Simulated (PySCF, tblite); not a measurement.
**C₅H₁₂BOP: geometry, infrared bands and NMR shifts**

What infrared bands and NMR shifts should C₅H₁₂BOP (`C=C(COC)B(C)P`) show?

The runs use tblite 0.8.0 and PySCF 2.14.0, with density-fitted response routines of our own; the level of theory stands in each step. All values are computed, except where a source is named. Atoms count from 0, in the outputs and in this text.

**1. The starting structure**

20 atoms, charge 0, multiplicity 1; geometry from: force field or distance geometry start.

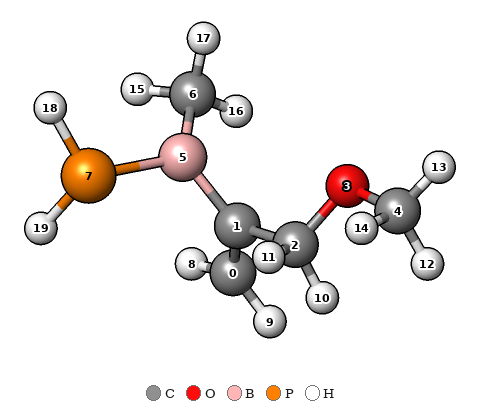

As it starts; carbon grey, oxygen red, boron pink, phosphorus orange, hydrogen white, atoms numbered.

**2. Optimising the geometry with GFN2-xTB**

The job: settings as JSON, then the geometry in Å.

```
{"job": {"kind": "relax", "xc": "GFN2-xTB", "basis": "xTB"}, "charge": 0, "multiplicity": 1}
C     -0.232300    -1.974700     0.317600
C     -0.102300    -0.638100     0.222000
C      1.262900    -0.098900     0.471500
O      1.753800     0.610700    -0.635400
C      3.023000     1.058500    -0.260800
B     -1.342000     0.250200    -0.110700
C     -1.966400     0.045100    -1.552900
P     -2.369800     0.873100     1.400900
H     -1.200900    -2.462000     0.159200
H      0.613400    -2.621000     0.560700
H      1.913100    -0.940600     0.754100
H      1.273400     0.583100     1.369800
H      3.720200     0.222800     0.001100
H      3.489700     1.721900    -1.020700
H      2.875200     1.600500     0.715900
H     -3.026700    -0.245500    -1.397700
H     -1.431500    -0.759600    -2.089600
H     -1.993800     0.997900    -2.123000
H     -3.254700     1.973200     1.083600
H     -3.009400    -0.185900     2.131700
```

Started as:

```
$ OMP_NUM_THREADS=1 python probes_run.py task.json out
```

The driver reads the jobs from task.json and runs them one after another.

Output:

```text
step      E/eV     max force
  0    -667.29461    1.598
  1    -667.51418    1.550
  2    -667.89424    1.374
  3    -668.06859    1.360
  4    -668.23171    0.824
  5    -668.27766    0.636
  6    -668.32134    0.473
  7    -668.35192    0.397
  8    -668.38028    0.318
  9    -668.40172    0.333
 10    -668.42296    0.427
 11    -668.44746    0.517
 12    -668.47381    0.458
 13    -668.49403    0.323
 14    -668.50768    0.261
 15    -668.51831    0.247
 16    -668.52811    0.295
 17    -668.53804    0.247
 18    -668.54756    0.237
 19    -668.55722    0.236
 20    -668.56750    0.219
 21    -668.57794    0.238
 22    -668.58724    0.234
 23    -668.59431    0.178
 24    -668.59919    0.163
 25    -668.60256    0.127
 26    -668.60517    0.113
 27    -668.60766    0.115
 28    -668.61050    0.150
 29    -668.61386    0.176
 30    -668.61786    0.143
 31    -668.62254    0.150
 32    -668.62762    0.170
 33    -668.63231    0.147
 34    -668.63600    0.137
 35    -668.63927    0.123
 36    -668.64309    0.133
 37    -668.64748    0.142
 38    -668.65185    0.154
 39    -668.65565    0.161
 40    -668.65928    0.170
 41    -668.66342    0.182
 42    -668.66901    0.169
 43    -668.67277    0.109
 44    -668.67547    0.126
 45    -668.67810    0.118
 46    -668.68115    0.147
 47    -668.68319    0.111
 48    -668.68443    0.065
 49    -668.68500    0.050
 50    -668.68580    0.056
 51    -668.68660    0.070
 52    -668.68772    0.069
 53    -668.68858    0.075
 54    -668.68933    0.073
 55    -668.69011    0.065
 56    -668.69108    0.062
 57    -668.69203    0.055
 58    -668.69276    0.064
 59    -668.69335    0.065
 60    -668.69401    0.063
 61    -668.69477    0.059
 62    -668.69549    0.057
 63    -668.69615    0.065
 64    -668.69691    0.068
 65    -668.69798    0.081
 66    -668.69931    0.084
 67    -668.70064    0.085
 68    -668.70178    0.083
 69    -668.70274    0.070
 70    -668.70361    0.057
 71    -668.70430    0.047
 72    -668.70468    0.050
 73    -668.70496    0.049
 74    -668.70522    0.036
 75    -668.70594    0.040
 76    -668.70637    0.049
 77    -668.70709    0.076
 78    -668.70778    0.087
 79    -668.70888    0.089
 80    -668.71021    0.078
 81    -668.71159    0.075
 82    -668.71267    0.100
 83    -668.71362    0.108
 84    -668.71472    0.099
 85    -668.71614    0.077
 86    -668.71759    0.076
 87    -668.71866    0.060
 88    -668.71944    0.061
 89    -668.72033    0.070
 90    -668.72163    0.090
 91    -668.72326    0.102
 92    -668.72465    0.094
 93    -668.72528    0.101
 94    -668.72609    0.056
 95    -668.72656    0.054
 96    -668.72761    0.051
 97    -668.72852    0.071
 98    -668.72992    0.093
 99    -668.73135    0.096
100    -668.73350    0.127
101    -668.73597    0.160
102    -668.73940    0.138
103    -668.73926    0.336
104    -668.74625    0.173
105    -668.75084    0.197
106    -668.76086    0.234
107    -668.76253    0.324
108    -668.77133    0.179
109    -668.77638    0.139
110    -668.78263    0.143
111    -668.78476    0.084
112    -668.78603    0.084
113    -668.78837    0.094
114    -668.78942    0.100
115    -668.79081    0.086
116    -668.79225    0.083
117    -668.79358    0.102
118    -668.79531    0.100
119    -668.79772    0.115
120    -668.79946    0.125
121    -668.80184    0.149
122    -668.80462    0.150
123    -668.80840    0.154
124    -668.81301    0.168
125    -668.81813    0.176
126    -668.82232    0.195
127    -668.82618    0.210
128    -668.83023    0.184
129    -668.83566    0.156
130    -668.83857    0.174
131    -668.84247    0.198
132    -668.84554    0.163
133    -668.84812    0.151
134    -668.85124    0.100
135    -668.85388    0.106
136    -668.85506    0.062
137    -668.85560    0.046
138    -668.85613    0.044
139    -668.85676    0.052
140    -668.85735    0.047
141    -668.85811    0.055
142    -668.85888    0.053
143    -668.85968    0.069
144    -668.86044    0.066
145    -668.86126    0.080
146    -668.86209    0.064
147    -668.86303    0.064
148    -668.86394    0.058
149    -668.86475    0.050
150    -668.86538    0.053
151    -668.86586    0.037
152    -668.86618    0.032
153    -668.86643    0.029
154    -668.86669    0.035
155    -668.86695    0.037
156    -668.86716    0.031
157    -668.86729    0.020
158    -668.86738    0.021
159    -668.86746    0.015
160    -668.86752    0.017
161    -668.86757    0.014
162    -668.86761    0.016
163    -668.86766    0.014
164    -668.86771    0.013
165    -668.86776    0.013
166    -668.86780    0.012
167    -668.86783    0.013
168    -668.86787    0.015
169    -668.86791    0.015
170    -668.86797    0.019
171    -668.86804    0.028
172    -668.86816    0.040
173    -668.86833    0.049
174    -668.86853    0.050
175    -668.86876    0.045
176    -668.86902    0.038
177    -668.86930    0.044
178    -668.86958    0.050
179    -668.86984    0.036
180    -668.87008    0.037
181    -668.87021    0.036
182    -668.87032    0.024
183    -668.87041    0.020
184    -668.87050    0.027
185    -668.87062    0.036
186    -668.87078    0.040
187    -668.87097    0.032
188    -668.87117    0.036
189    -668.87141    0.039
190    -668.87168    0.036
191    -668.87204    0.033
192    -668.87229    0.032
193    -668.87249    0.037
194    -668.87267    0.042
195    -668.87295    0.033
196    -668.87345    0.036
197    -668.87373    0.068
198    -668.87430    0.056
199    -668.87447    0.104
200    -668.87519    0.072
201    -668.87577    0.031
202    -668.87619    0.146
203    -668.87706    0.094
204    -668.87784    0.037
205    -668.87785    0.171
206    -668.87892    0.035
207    -668.87945    0.034
208    -668.87652    0.333
209    -668.88044    0.037
210    -668.88088    0.033
211    -668.87859    0.266
212    -668.88144    0.026
213    -668.88171    0.032
214    -668.88169    0.159
215    -668.88224    0.048
216    -668.88243    0.050
217    -668.88292    0.099
218    -668.88335    0.055
219    -668.88358    0.035
220    -668.88388    0.046
221    -668.88407    0.040
222    -668.88441    0.041
223    -668.88472    0.056
224    -668.88497    0.053
225    -668.88521    0.055
226    -668.88562    0.050
227    -668.88609    0.049
228    -668.88649    0.068
229    -668.88727    0.072
230    -668.88822    0.063
231    -668.88911    0.068
232    -668.89000    0.099
233    -668.88996    0.140
234    -668.89177    0.108
235    -668.89244    0.057
236    -668.89296    0.034
237    -668.89337    0.050
238    -668.89353    0.036
239    -668.89369    0.025
240    -668.89385    0.022
241    -668.89393    0.024
242    -668.89403    0.020
243    -668.89410    0.014
244    -668.89414    0.014
245    -668.89417    0.013
246    -668.89420    0.012
247    -668.89421    0.012
248    -668.89423    0.013
249    -668.89424    0.012
250    -668.89426    0.010
251    -668.89428    0.009
```

Relaxation path: (not every step is listed)

```csv
step,energy from step 0 (eV),largest force (eV/Å)
0,0.0000,1.5977
1,-0.2196,1.5500
2,-0.5996,1.3735
3,-0.7740,1.3603
4,-0.9371,0.8236
5,-0.9830,0.6364
6,-1.0267,0.4731
7,-1.0573,0.3968
8,-1.0857,0.3180
31,-1.3279,0.1503
54,-1.3947,0.0730
77,-1.4125,0.0760
100,-1.4389,0.1272
123,-1.5138,0.1540
146,-1.5675,0.0637
169,-1.5733,0.0150
192,-1.5777,0.0319
215,-1.5876,0.0480
238,-1.5989,0.0360
246,-1.5996,0.0118
247,-1.5996,0.0120
248,-1.5996,0.0132
249,-1.5996,0.0117
250,-1.5996,0.0103
251,-1.5997,0.0095
```

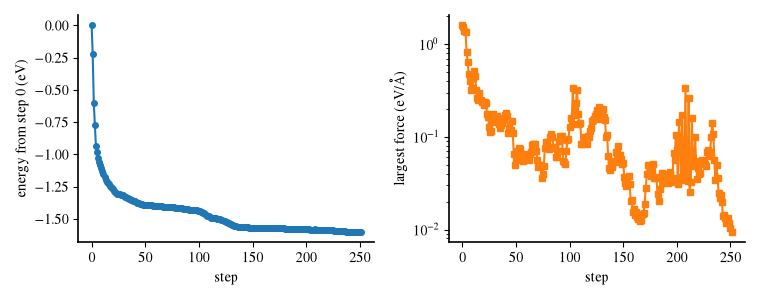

Energy and largest force along the relaxation.

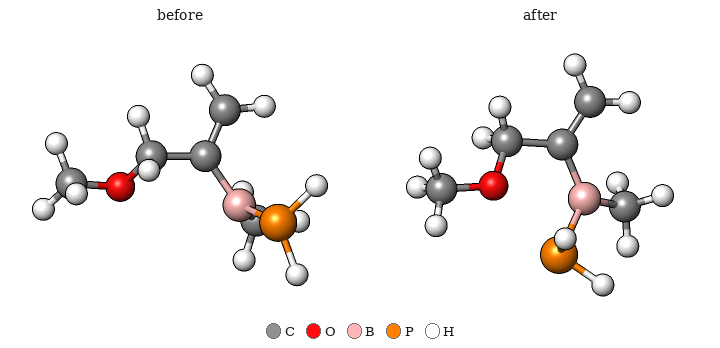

Before and after, at one scale.

Distances of close pairs at the start and the end, largest changes first:

```csv
bond,before (Å),after (Å),change (Å)
P7–H19,1.437,1.376,-0.061
P7–H18,1.447,1.392,-0.055
B5–P7,1.931,1.877,-0.054
C4–H14,1.127,1.098,-0.029
C2–H11,1.128,1.102,-0.026
C4–H13,1.111,1.088,-0.024
C1–C2,1.489,1.512,+0.023
C4–H12,1.119,1.097,-0.022
```

The final coordinates are the input of the step that follows.

**3. Harmonic vibrations with GFN2-xTB**

The job: settings as JSON, then the geometry in Å.

```
{"job": {"kind": "ir", "xc": "GFN2-xTB", "basis": "xTB"}, "charge": 0, "multiplicity": 1}
C     -0.513563    -2.212466     0.463931
C     -0.162985    -0.978126     0.103223
C      1.264364    -0.527704     0.314641
O      1.277937     0.848250     0.612915
C      2.561054     1.403495     0.705234
B     -1.165620     0.057188    -0.493653
C     -2.294162    -0.400405    -1.498975
P     -0.935040     1.875850    -0.091252
H     -1.514113    -2.577569     0.309910
H      0.174766    -2.898015     0.935548
H      1.836161    -0.713854    -0.611753
H      1.745273    -1.096039     1.126511
H      3.127229     1.258209    -0.223298
H      2.424041     2.467853     0.883805
H      3.123929     0.959649     1.536465
H     -3.124096    -0.822432    -0.930411
H     -1.967345    -1.178007    -2.186810
H     -2.702532     0.423136    -2.082756
H     -2.267935     2.272364    -0.160195
H     -0.892512     1.849299     1.283882
```

Output:

```text
mode    cm-1     km/mol
  1      42.4      0.52
  2      61.1      5.19
  3      82.0      2.33
  4      89.4      1.34
  5     140.4      4.64
  6     192.1      2.10
  7     221.6      0.75
  8     228.2      4.63
  9     237.4      2.14
 10     322.6      8.53
 11     377.9      6.43
 12     392.0      9.22
 13     439.1     11.92
 14     519.9      9.66
 15     569.3     28.55
 16     622.5     35.61
 17     665.1      0.72
 18     753.0      7.62
 19     809.0     23.81
 20     817.2     49.50
 21     904.5     20.27
 22     946.1      3.49
 23     986.6      4.79
 24    1006.1     36.24
 25    1028.6    144.04
 26    1071.0     64.09
 27    1123.8     75.64
 28    1136.4      3.70
 29    1149.3     49.08
 30    1167.4      8.15
 31    1206.3     14.47
 32    1248.0     17.97
 33    1325.6     10.91
 34    1382.4     21.97
 35    1403.7      0.17
 36    1417.2      1.37
 37    1466.5      5.48
 38    1472.9      4.03
 39    1481.7      1.40
 40    1487.6      2.27
 41    1489.4      1.74
 42    1650.9      6.93
 43    2276.4    159.38
 44    2418.5    142.69
 45    2808.5     59.02
 46    2855.5     59.66
 47    2895.8     51.11
 48    2918.2     62.67
 49    2990.2     21.19
 50    3017.8     36.79
 51    3023.7     14.88
 52    3033.9     10.73
 53    3071.4     42.77
 54    3125.1     28.82
```

Which atoms move in the most intense modes:

```csv
cm⁻¹,km/mol,atoms
1029,144.0,"B5 46 %, H16 14 %, C6 11 %"
1071,64.1,"B5 50 %, C6 14 %"
1124,75.6,"O3 49 %, C4 29 %, C2 12 %"
2276,159.4,H18 91 %
2418,142.7,H19 91 %
2808,59.0,"H10 76 %, H11 16 %"
2856,59.7,"H11 78 %, H10 18 %"
2918,62.7,"H12 58 %, H14 38 %"
```

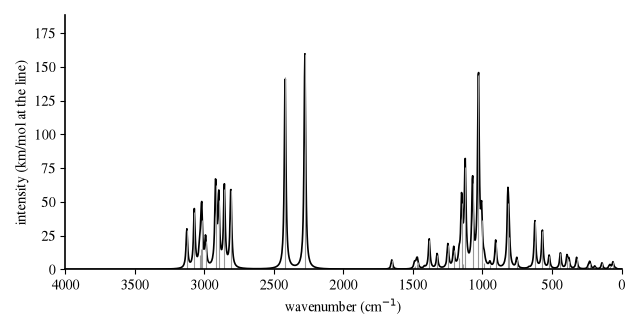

The infrared spectrum from these modes, unscaled. Lines are broadened to a width of 14 cm⁻¹ (Lorentzian).

**4. Nuclear shieldings: PBE0/pcSseg-1**

The job, as its differences from that of step 3:

```diff
@@ -1,2 +1,2 @@
-{"job": {"kind": "ir", "xc": "GFN2-xTB", "basis": "xTB"}, "charge": 0, "multiplicity": 1}
+{"job": {"kind": "nmr", "xc": "PBE0", "basis": "pcSseg-1"}, "charge": 0, "multiplicity": 1}
 C     -0.513563    -2.212466     0.463931
```

With the program's defaults for keys left out, this is: GIAO PBE0/pcSseg-1 NMR shielding, non-relativistic, gas phase.

Output:

```text
coarse grid: 16672 points
cycle   1  E = -638.4591026579  dE =  8.348e-01  |g| = 6.086e-01  |ddm| = 3.854e+00
cycle   2  E = -638.3972643993  dE =  6.184e-02  |g| = 8.372e-01  |ddm| = 1.354e+00
cycle   3  E = -638.5394044487  dE = -1.421e-01  |g| = 1.153e-01  |ddm| = 8.699e-01
cycle   4  E = -638.5417832465  dE = -2.379e-03  |g| = 3.955e-02  |ddm| = 1.124e-01
cycle   5  E = -638.5421092714  dE = -3.260e-04  |g| = 1.521e-02  |ddm| = 4.304e-02
cycle   6  E = -638.5421678332  dE = -5.856e-05  |g| = 4.096e-03  |ddm| = 1.683e-02
cycle   7  E = -638.5421714616  dE = -3.628e-06  |g| = 1.103e-03  |ddm| = 4.348e-03
final grid: 154848 points
cycle   8  E = -638.5991776044  dE = -4.013e-05  |g| = 1.235e-02  |ddm| = 3.692e-02
cycle   9  E = -638.5991509302  dE =  2.667e-05  |g| = 1.682e-02  |ddm| = 2.317e-02
cycle  10  E = -638.5992109342  dE = -6.000e-05  |g| = 1.697e-03  |ddm| = 1.420e-02
cycle  11  E = -638.5992115644  dE = -6.302e-07  |g| = 1.689e-04  |ddm| = 1.561e-03
cycle  12  E = -638.5992115692  dE = -4.806e-09  |g| = 1.100e-04  |ddm| = 3.360e-04
cycle  13  E = -638.5992115724  dE = -3.205e-09  |g| = 3.399e-05  |ddm| = 1.395e-04
cycle  14  E = -638.5992115727  dE = -2.694e-10  |g| = 1.103e-05  |ddm| = 4.094e-05
converged SCF energy = -638.5992115727

GIAO shielding tensors (ppm)
atom      isotropic    diamagn.    paramagn.     s11        s22        s33       span
  0 C       61.838     253.629    -191.791    -37.863     62.102    161.276    199.139
  1 C       21.099     260.925    -239.825    -96.753      3.953    156.098    252.851
  2 C      106.558     247.264    -140.706     75.166     92.467    152.041     76.876
  3 O      296.889     403.499    -106.610    260.386    283.199    347.080     86.694
  4 C      128.396     241.874    -113.478     97.034    104.360    183.795     86.761
  5 B       13.474     192.335    -178.861    -74.287     -7.922    122.632    196.919
  6 C      172.389     251.702     -79.313    155.308    173.897    187.961     32.653
  7 P      504.591     968.454    -463.864    429.077    490.822    593.874    164.797
  8 H       26.172      32.221      -6.049     22.408     26.112     29.996      7.588
  9 H       26.081      31.711      -5.630     23.203     25.444     29.597      6.394
 10 H       27.674      32.097      -4.423     24.393     27.094     31.536      7.143
 11 H       27.472      32.658      -5.186     23.818     26.677     31.922      8.104
 12 H       28.594      28.600      -0.006     24.838     26.139     34.803      9.964
 13 H       27.694      28.757      -1.063     23.235     25.979     33.867     10.632
 14 H       28.378      27.981       0.398     24.490     25.710     34.935     10.445
 15 H       30.590      29.933       0.657     26.674     28.874     36.224      9.550
 16 H       30.584      31.089      -0.505     26.534     29.145     36.074      9.540
 17 H       30.222      30.281      -0.060     26.104     30.261     34.300      8.196
 18 H       29.412      31.149      -1.737     24.084     27.308     36.844     12.760
 19 H       28.861      31.844      -2.983     23.411     28.884     34.287     10.876
```

Run time: 2.4 min. Hardware: 1 thread of Intel Xeon at 2.50GHz, shared host; peak memory 0.87 GiB.

The references, computed at this level on geometries of the same kind, shield at (ppm): 1H TMS 31.72, 13C TMS 186.9, 17O H2O 336.1, 31P H3PO4 318.4, 11B BF3·OEt2 100.1. Their shielding less the atom's gives the shift. The references are single molecules in the gas phase, so shifts against H2O, NH3, PH3, H3PO4 or CFCl3 are not on the usual liquid scales and can be off by tens of ppm. Atoms listed in one row are averaged.

```csv
atoms,environment,σ (ppm),δ (ppm),δ scaled to CDCl3
C1,fully substituted alkene carbon,21.1,165.8,159.9
C0,terminal =CH2 carbon,61.8,125.1,120.2
C2,allylic sp3 CH2 bonded to O,106.6,80.4,76.5
C4,methyl carbon bonded to O,128.4,58.5,55.2
C6,methyl carbon bonded to B,172.4,14.5,12.3
H9,hydrogen on a terminal =CH2 carbon,26.08,5.64,5.42
H8,hydrogen on a terminal =CH2 carbon,26.17,5.55,5.33
"H10, H11",hydrogen on an allylic sp3 CH2 bonded to O,27.57,4.14,4.01
"H12, H13, H14",hydrogen on a methyl carbon bonded to O,28.22,3.50,3.40
"H18, H19",hydrogen on a phosphorus bonded to B,29.14,2.58,–
"H15, H16, H17",hydrogen on a methyl carbon bonded to B,30.47,1.25,1.29
O3,ether oxygen,296.9,39.2,–
B5,"boron bonded to 2 C, P",13.5,86.6,–
P7,"phosphorus bonded to B, 2 H",504.6,-186.2,–
```

The scaled column applies a straight-line fit of computed shieldings to shifts measured in CDCl3 (root-mean-square error 0.16 ppm for H, 1.9 ppm for C).

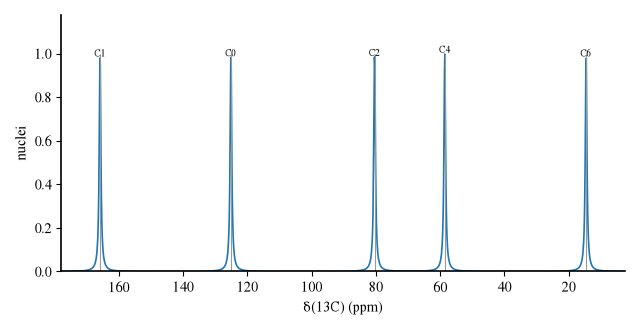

13C lines at the computed shifts, without couplings. Lines are broadened to a width of 0.61 ppm (Lorentzian).

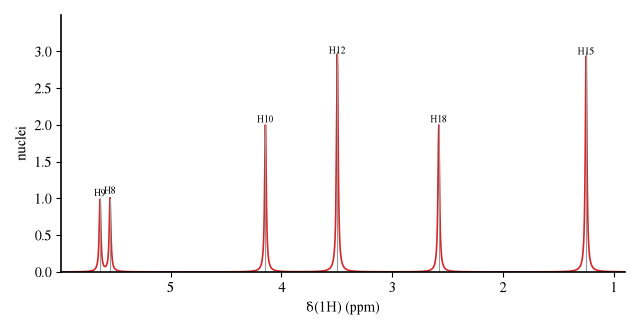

1H lines at the computed shifts, without couplings. Lines are broadened to a width of 0.02 ppm (Lorentzian).

Charges from the same density, by scheme (e):

```csv
atoms,Mulliken,IAO,Hirshfeld,ESP fit
C0,-0.10,-0.29,-0.09,-0.54
C1,-0.51,-0.10,-0.07,-0.01
C2,0.17,-0.05,0.00,-0.04
O3,-0.56,-0.38,-0.10,-0.13
C4,-0.01,-0.20,-0.04,-0.37
B5,0.35,0.08,0.12,0.43
C6,-0.50,-0.56,-0.20,-0.62
P7,-0.03,0.14,-0.01,-0.36
```

ESP fit charges:

C0 -0.54; C1 -0.01; C2 -0.04; O3 -0.13; C4 -0.37; B5 0.43; C6 -0.62; P7 -0.36; H8 0.21; H9 0.21; H10 0.10; H11 0.09; H12 0.13; H13 0.17; H14 0.14; H15 0.13; H16 0.15; H17 0.16; H18 0.06; H19 0.09

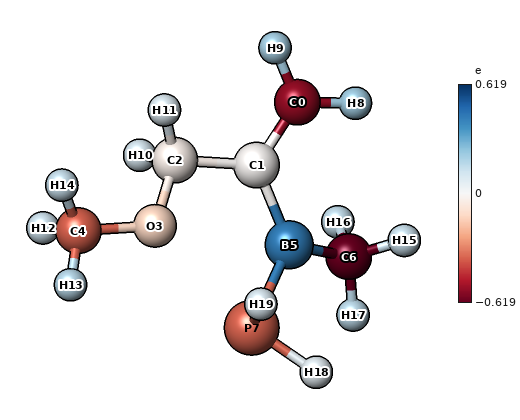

ESP fit charges, as colours on the atoms.

Mayer bond orders: C0–C1 1.98, C1–C2 1.02, C2–O3 0.90, O3–C4 0.92, C1–B5 0.91, B5–C6 1.06, B5–P7 1.22.

The fields below are evaluated on a grid from the run's orbitals.

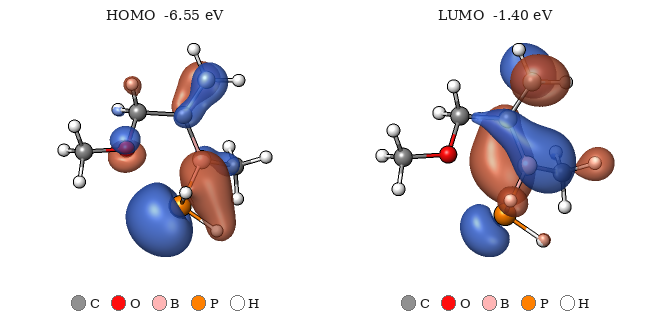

PBE0/pcSseg-1 orbitals near the gap, drawn at the value that encloses 70 % of each; the two colours are the two signs.

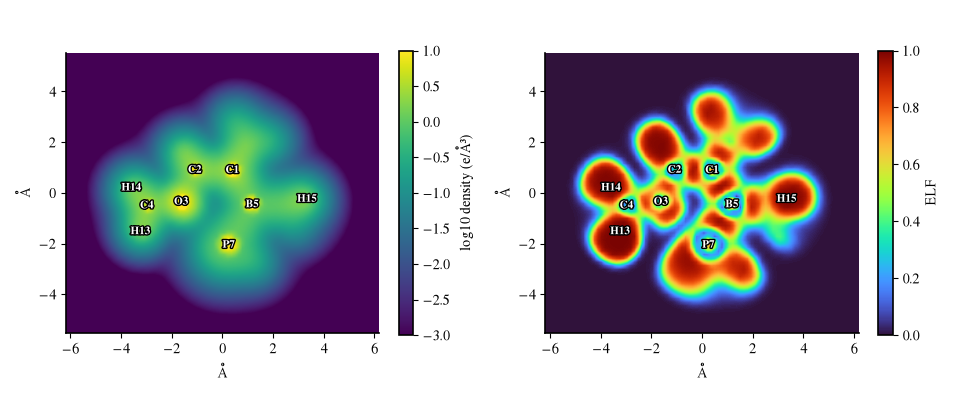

Density (left) and ELF (right) in a plane through or near 9 of the atoms.

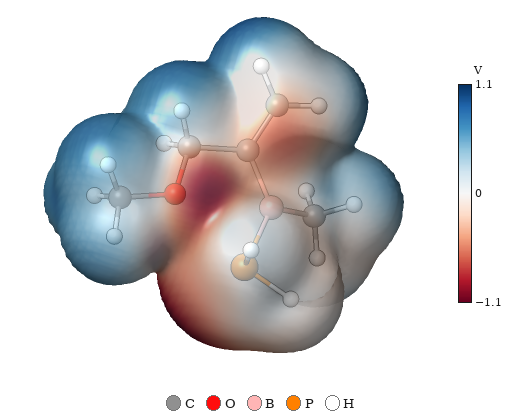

The potential that a unit positive charge feels on the 0.002 e/bohr³ surface, from -1.10 V near P7 to 0.78 V near H9.

**5. Summary of results**

```
                                                              quantity                                   value
                             strongest single infrared mode (GFN2-xTB)                   2276 cm⁻¹, 159 km/mol
                                          zero-point energy (GFN2-xTB)                           99.5 kcal/mol
                                13C shifts against TMS (PBE0/pcSseg-1)      165.8, 125.1, 80.4, 58.5, 14.5 ppm
1H shifts against TMS (PBE0/pcSseg-1, means over atoms taken as alike)  5.64, 5.55, 4.14, 3.50, 2.58, 1.25 ppm
                                17O shifts against H2O (PBE0/pcSseg-1)                                39.2 ppm
                           11B shifts against BF3·OEt2 (PBE0/pcSseg-1)                                86.6 ppm
                              31P shifts against H3PO4 (PBE0/pcSseg-1)                              -186.2 ppm
                                 surface potential, least and greatest                      -1.10 V and 0.78 V
```

Relaxing lowered the energy by 1.600 eV in 251 steps; the close pair that moved most is P7–H19, from 1.437 to 1.376 Å. All 54 modes are real, so the xTB geometry is a minimum. The strongest single mode, at 2276 cm⁻¹, moves mainly H18. GFN2-xTB is a fitted tight-binding method: band positions and strengths are rough. Its intensities can rank the bands wrongly. At PBE0/pcSseg-1: The largest span, 253 ppm, is at C1, where the paramagnetic term is -240 ppm. At PBE0/pcSseg-1, counted by nearest atom on the grid, the HOMO lies on P7 48 %; B5 8 %, the LUMO on B5 39 %; C0 16 %.
